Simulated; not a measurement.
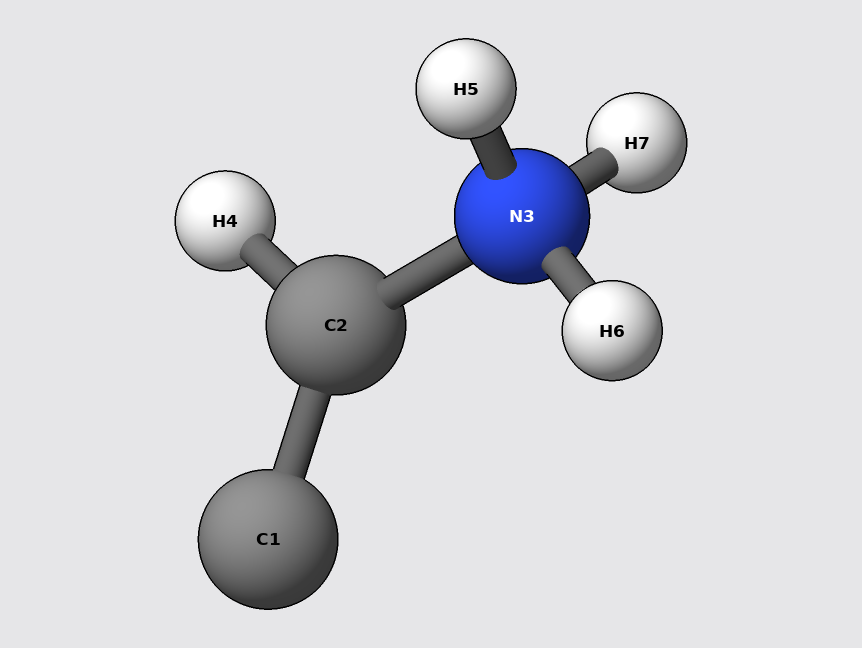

The questions are on Mulliken charges. State: charge +1, singlet. The geometry was computed by an optimisation with PBE-D4/def2-SVP. No frequency run is at hand to confirm it as a minimum. Level of theory: RKS PBE-D4/def2-SVP.

Give the Mulliken charges atom by atom.

```
atom  value (e)
  C1       0.08
  C2      −0.06
  N3       0.06
  H4       0.20
  H5       0.24
  H6       0.23
  H7       0.24
```

Mulliken values depend strongly on the basis set and can even reverse the polarity of a bond.

Cost: the run behind this (7 atoms in its input) took 8.5 s of wall time on 2 threads of Arm Neoverse V2. The host was shared, so the time is rough. The program was a development build.
